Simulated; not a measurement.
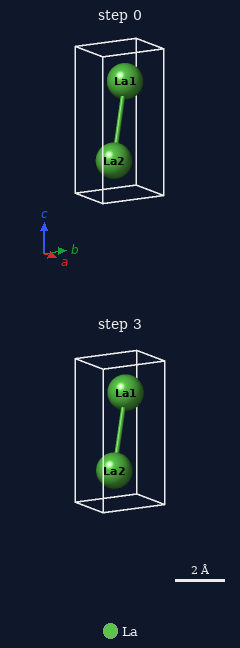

The structure of crystalline La (built on the hcp type) before (top) and after (bottom) a relaxation, at one scale.

The picture is a ball-and-stick view of the cell of the calculation, seen slightly off an axis.

Level of theory: DFT r2SCAN, scalar-relativistic, plane waves, PAW.

The input:
```yaml
crystal:
  lattice:
    - [3.7509925602, 0.0, 0.0]
    - [-1.8754962801, 3.2484548466, 0.0]
    - [0.0, 0.0, 6.1266211817]
  atoms:
    - { symbol: La, position: [0.3333333333, 0.6666666667, 0.75] }
    - { symbol: La, position: [0.6666666667, 0.3333333333, 0.25] }
basis:
  ecutwfc: 600
  ecutrho_ratio: 5
kpoints:
  mp_grid: { grid: [14, 14, 8] }
hamiltonian:
  xc: r2scan
scf:
  occupations: { method: gaussian, width: 0.05 }
output:
  forces: true
  stress: true
  eigenvalues: true
relax:
  f_tol: 0.02
  max_steps: 40
  cell: { stress_tol: 0.2, fix: [volume] }
```

> What changed between the two?

No atom moves by more than 0.005 Å relative to the cell. The drawn cell changes at constant volume: a = b 3.751 → 3.793 Å (+1.1 %), c 6.127 → 5.993 Å (−2.2 %). Among the contacts that change: La1–La1 3.751 → 3.793 Å, La1–La2 3.752 → 3.711 Å. The space group stays P6_3/mmc (No. 194). After 2 accepted moves (3 points after the start) the energy has fallen by 3.4 meV per cell of the calculation. All forces vanish by symmetry, so only the cell relaxes. Pressure: 0.32 GPa at the start and 0.41 GPa at the end. The SCF was repeated once at an unchanged geometry on a basis and grid sized afresh for the cell, which shifted the energy by less than 0.05 meV per cell of the calculation at most.

Timing: the r2SCAN fixed-volume relaxation behind this (2 atoms in its input) took 51 s of wall time on 2 threads (processor not recorded). The program was a development build.
